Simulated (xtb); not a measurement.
**Frequency calculation of C4H8OSi (part 2 of 2)**

Continued. System: C4H8OSi, SMILES C=C(C=O)C[SiH3]. Method: GFN1-xTB (xtb 6.7.1 later snapshot). The geometry was optimised with GFN1-xTB. The settings are looser than a standard set-up, so the numbers are not reference values.

Geometry of the input (Å):
```
C  -0.8184  -1.2958  -1.1730
C  -0.0994  -0.8318  -0.1460
C  -0.3846  -1.3458  1.2134
O  -1.1359  -2.2568  1.4453
C  0.9598  0.2389  -0.2732
Si 0.2429  1.9523  0.1789
H  -0.6809  -0.9531  -2.1891
H  -1.5748  -2.0535  -1.0134
H  0.1582  -0.8122  2.0253
H  1.8138  -0.0335  0.3642
H  1.3469  0.2323  -1.3028
H  1.2841  2.9597  0.0734
H  -0.8381  2.2650  -0.7396
H  -0.2736  1.9343  1.5365
```

**Log, continued**
```
 ---------------------------------------------------------------------------
     1   6      3.992 --     2      1.827     7      0.979     8      0.972
     2   6      3.986 --     1      1.827     3      1.036     5      0.991
     3   6      3.862 --     4      1.815     2      1.036     9      0.936
     4   8      2.013 --     3      1.815
     5   6      3.957 --     6      1.010     2      0.991    11      0.925
                            10      0.923
     6  14      4.049 --     5      1.010    13      0.936    14      0.936
                            12      0.935
     7   1      1.003 --     1      0.979
     8   1      1.006 --     1      0.972
     9   1      1.011 --     3      0.936
    10   1      1.000 --     5      0.923
    11   1      0.999 --     5      0.925
    12   1      0.990 --     6      0.935
    13   1      0.990 --     6      0.936
    14   1      0.990 --     6      0.936
 ---------------------------------------------------------------------------
Molecule has no symmetry elements
It seems to be the C1 point group

Topologies differ in total number of bonds
Writing topology from bond orders to xtbtopo.mol

 dipole moment from electron density (au)
     X       Y       Z
   0.9920   0.9172  -0.6965  total (Debye):    3.863

           -------------------------------------------------
          |               Frequency Printout                |
           -------------------------------------------------
 projected vibrational frequencies (cm⁻¹)
eigval :       -0.00    -0.00    -0.00     0.00     0.00     0.00
eigval :       45.46    80.05   119.29   135.13   274.28   354.37
eigval :      396.11   454.45   508.51   613.59   636.30   703.91
eigval :      719.46   812.98   849.40   854.03   878.66   882.74
eigval :      955.83   963.96  1059.70  1149.64  1243.25  1372.16
eigval :     1412.66  1417.36  1647.21  1785.38  2211.43  2218.06
eigval :     2219.48  2808.22  2929.87  2947.71  3108.19  3161.00
 reduced masses (amu)
    1:      5.86    2:      6.38    3:      3.66    4:      7.78    5:      6.59    6:      5.48
    7:      3.00    8:      3.99    9:      1.13   10:      2.67   11:      3.40   12:      2.07
   13:      3.12   14:      1.10   15:      1.59   16:      1.56   17:      2.26   18:      1.60
   19:      1.79   20:      1.09   21:      1.04   22:      1.05   23:      1.51   24:      2.40
   25:      1.75   26:      1.71   27:      1.20   28:      1.41   29:      2.85   30:      1.14
   31:      1.12   32:      1.25   33:      7.02   34:     11.36   35:      1.02   36:      1.05
   37:      1.05   38:      1.07   39:      1.06   40:      1.10   41:      1.05   42:      1.11
 IR intensities (km·mol⁻¹)
    1:      0.81    2:      0.40    3:      2.43    4:      0.85    5:      0.37    6:      0.49
    7:      2.12    8:     11.89    9:      1.09   10:     12.82   11:      5.94   12:      3.22
   13:     13.06   14:     20.51   15:     69.37   16:     62.13   17:     66.77   18:    269.40
   19:    119.98   20:    587.00   21:    193.66   22:    205.48   23:     23.32   24:     19.13
   25:     56.47   26:     16.37   27:      5.63   28:    148.13   29:     50.02   30:     20.71
   31:     16.79   32:     34.96   33:    120.06   34:    254.17   35:     50.60   36:    336.92
   37:    344.60   38:    106.98   39:      4.78   40:     13.97   41:      2.56   42:      5.07
 Raman intensities (Ä⁴*amu⁻¹)
    1:      0.00    2:      0.00    3:      0.00    4:      0.00    5:      0.00    6:      0.00
    7:      0.00    8:      0.00    9:      0.00   10:      0.00   11:      0.00   12:      0.00
   13:      0.00   14:      0.00   15:      0.00   16:      0.00   17:      0.00   18:      0.00
   19:      0.00   20:      0.00   21:      0.00   22:      0.00   23:      0.00   24:      0.00
   25:      0.00   26:      0.00   27:      0.00   28:      0.00   29:      0.00   30:      0.00
   31:      0.00   32:      0.00   33:      0.00   34:      0.00   35:      0.00   36:      0.00
   37:      0.00   38:      0.00   39:      0.00   40:      0.00   41:      0.00   42:      0.00
 output can be read by thermo (or use thermo option).
 writing <g98.out> molden fake output.
 recommended (thermochemical) frequency scaling factor: 1.0
           -------------------------------------------------
          |             Thermodynamic Functions             |
           -------------------------------------------------

c1  symmetry found (for desy threshold:  0.10E+00) used in thermo

          ...................................................
          :                      SETUP                      :
          :.................................................:
          :  # frequencies                          36      :
          :  # imaginary freq.                       0      :
          :  linear?                             false      :
          :  only rotor calc.                    false      :
          :  symmetry                               c1      :
          :  rotational number                       1      :
          :  scaling factor                  1.0000000      :
          :  rotor cutoff                   50.0000000 cm⁻¹ :
          :  imag. cutoff                  -20.0000000 cm⁻¹ :
          :.................................................:

    mode    ω/cm⁻¹     T·S(HO)/kcal·mol⁻¹    T·S(FR)/kcal·mol⁻¹   T·S(vib)
   ------------------------------------------------------------------------
       1     45.46    -1.49241 ( 40.60%)    -1.08431 ( 59.40%)    -1.25000
       2     80.05    -1.15970 ( 86.79%)    -0.91689 ( 13.21%)    -1.12762
       3    119.29    -0.92780 ( 97.01%)    -0.79880 (  2.99%)    -0.92394
       4    135.13    -0.85619 ( 98.16%)    -0.76188 (  1.84%)    -0.85446
       5    274.28    -0.46781 ( 99.89%)    -0.55223 (  0.11%)    -0.46791
   ------------------------------------------------------------------------

   temp. (K)  partition function   enthalpy   heat capacity  entropy
                                   cal/mol     cal/K/mol   cal/K/mol   J/K/mol
 298.15  VIB   241.                 3510.182     22.763     21.737
         ROT  0.258E+06              888.727      2.981     27.740
         INT  0.622E+08             4398.909     25.744     49.477
         TR   0.307E+26             1481.212      4.968     39.724
         TOT                        5880.1219    30.7118    89.2008   373.2161

       T/K    H(0)-H(T)+PV         H(T)/Eh          T*S/Eh         G(T)/Eh
   ------------------------------------------------------------------------
    298.15    0.937057E-02    0.109450E+00    0.423822E-01    0.670679E-01
   ------------------------------------------------------------------------

         :::::::::::::::::::::::::::::::::::::::::::::::::::::
         ::                  THERMODYNAMIC                  ::
         :::::::::::::::::::::::::::::::::::::::::::::::::::::
         :: total free energy         -19.207024582209 Eh   ::
         ::.................................................::
         :: total energy              -19.274092508358 Eh   ::
         :: zero point energy           0.100079533496 Eh   ::
         :: G(RRHO) w/o ZPVE           -0.033011607348 Eh   ::
         :: G(RRHO) contrib.            0.067067926149 Eh   ::
         :::::::::::::::::::::::::::::::::::::::::::::::::::::

           -------------------------------------------------
          | TOTAL ENERGY              -19.274092508358 Eh   |
          | TOTAL ENTHALPY            -19.164642404220 Eh   |
          | TOTAL FREE ENERGY         -19.207024582209 Eh   |
          | GRADIENT NORM               0.000052061720 Eh/α |
          | HOMO-LUMO GAP               3.256984113141 eV   |
           -------------------------------------------------

------------------------------------------------------------------------
------------------------------------------------------------------------
 total:
 *  cpu-time:     0 d,  0 h,  0 min,  1.111 sec
 * ratio c/w:     1.000 speedup
 SCF:
 *  cpu-time:     0 d,  0 h,  0 min,  0.018 sec
 * ratio c/w:     1.000 speedup
 analytical hessian:
 *  cpu-time:     0 d,  0 h,  0 min,  1.083 sec
 * ratio c/w:     1.000 speedup
```

**File vibspectrum**
```
$vibrational spectrum
#  mode     symmetry     wave number   IR intensity    selection rules
#                         cm**(-1)      (km*mol⁻¹)        IR
     1                      -0.00         0.00000          -
     2                      -0.00         0.00000          -
     3                      -0.00         0.00000          -
     4                       0.00         0.00000          -
     5                       0.00         0.00000          -
     6                       0.00         0.00000          -
     7        a             45.46         2.12306         YES
     8        a             80.05        11.88793         YES
     9        a            119.29         1.08765         YES
    10        a            135.13        12.82249         YES
    11        a            274.28         5.94498         YES
    12        a            354.37         3.21734         YES
    13        a            396.11        13.05966         YES
    14        a            454.45        20.50772         YES
    15        a            508.51        69.37218         YES
    16        a            613.59        62.13232         YES
    17        a            636.30        66.77275         YES
    18        a            703.91       269.39900         YES
    19        a            719.46       119.97963         YES
    20        a            812.98       587.00178         YES
    21        a            849.40       193.65945         YES
    22        a            854.03       205.48342         YES
    23        a            878.66        23.32043         YES
    24        a            882.74        19.12839         YES
    25        a            955.83        56.47469         YES
    26        a            963.96        16.36678         YES
    27        a           1059.70         5.63476         YES
    28        a           1149.64       148.12686         YES
    29        a           1243.25        50.02254         YES
    30        a           1372.16        20.71383         YES
    31        a           1412.66        16.78628         YES
    32        a           1417.36        34.96460         YES
    33        a           1647.21       120.06477         YES
    34        a           1785.38       254.17158         YES
    35        a           2211.43        50.60247         YES
    36        a           2218.06       336.91726         YES
    37        a           2219.48       344.59594         YES
    38        a           2808.22       106.97974         YES
    39        a           2929.87         4.78003         YES
    40        a           2947.71        13.96656         YES
    41        a           3108.19         2.55638         YES
    42        a           3161.00         5.06809         YES
$end
```

**Standard error**
```
normal termination of xtb
```

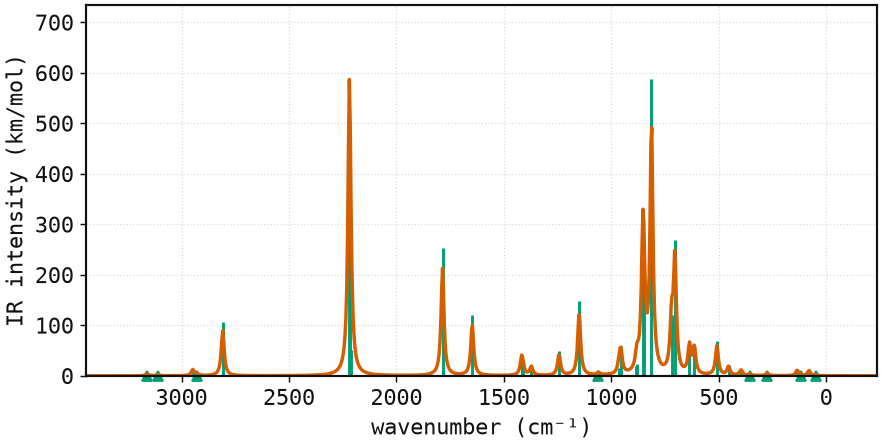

Figure 1. Harmonic infrared spectrum, unscaled: sticks (degenerate modes added up, dark ones marked on the axis) with a Lorentzian envelope of 16 cm⁻¹ full width, scaled to the tallest stick. 36 modes from 45 to 3161 cm⁻¹, none imaginary. The strongest line is at 813 cm⁻¹ (587 km/mol).

**Summary**

```tsv
quantity	value
outcome	converged
electrons treated	34
total energy	−19.274093 hartree
dispersion energy	−0.005608 hartree
basis functions	46
HOMO	−12.03 eV
LUMO	−8.77 eV
zero-point energy	0.100080 hartree
dipole moment	3.86 D
wavenumbers, lowest and highest	45 and 3161 cm⁻¹
hardware	1 thread of Arm Neoverse N1, 16 GiB of memory available, shared host
wall time	1.2 s
peak memory	0.075 GiB
```

**Remarks**

Settings noted for this run: method = gfn1-xtb; task = frequencies; x = {"hess_scc_accuracy": 10}; geo = {"prev": "A"}. These settings are looser than, or depart from, a standard set-up, so the numbers are not reference values for this system.
